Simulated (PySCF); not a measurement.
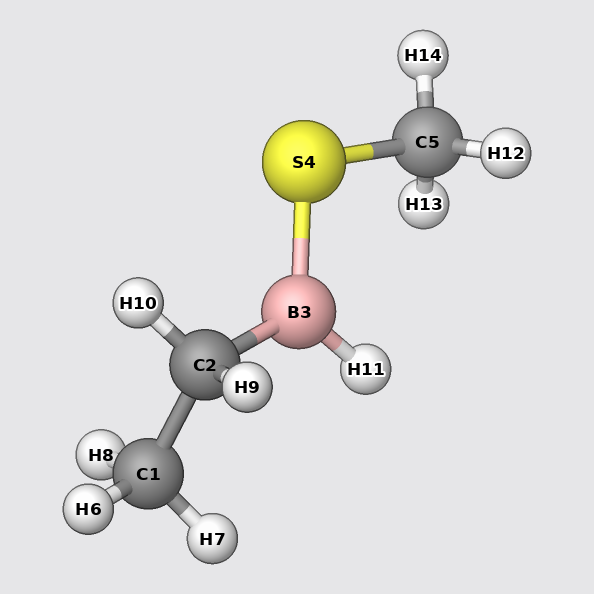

Atoms carry their numbers in the input. The geometry was computed by an optimisation with GFN2-xTB. No frequency run is at hand to confirm it as a minimum.

What are the angles C1–C2–B3, C1–C2–H9, C2–C1–H7, C2–C1–H8, C2–B3–S4, C2–B3–H11, B3–C2–H9, B3–C2–H10, S4–B3–H11, S4–C5–H12, S4–C5–H13, S4–C5–H14?

```csv
angle,degrees
C1–C2–B3,114.0
C1–C2–H9,107.7
C2–C1–H7,110.6
C2–C1–H8,110.4
C2–B3–S4,119.5
C2–B3–H11,121.8
B3–C2–H9,107.9
B3–C2–H10,112.0
S4–B3–H11,118.7
S4–C5–H12,109.0
S4–C5–H13,109.6
S4–C5–H14,107.3
```

Run time: the TDDFT wB97X-D/def2-SVPD run behind this (14 atoms in its input) needed 39 s on one thread (processor not recorded).
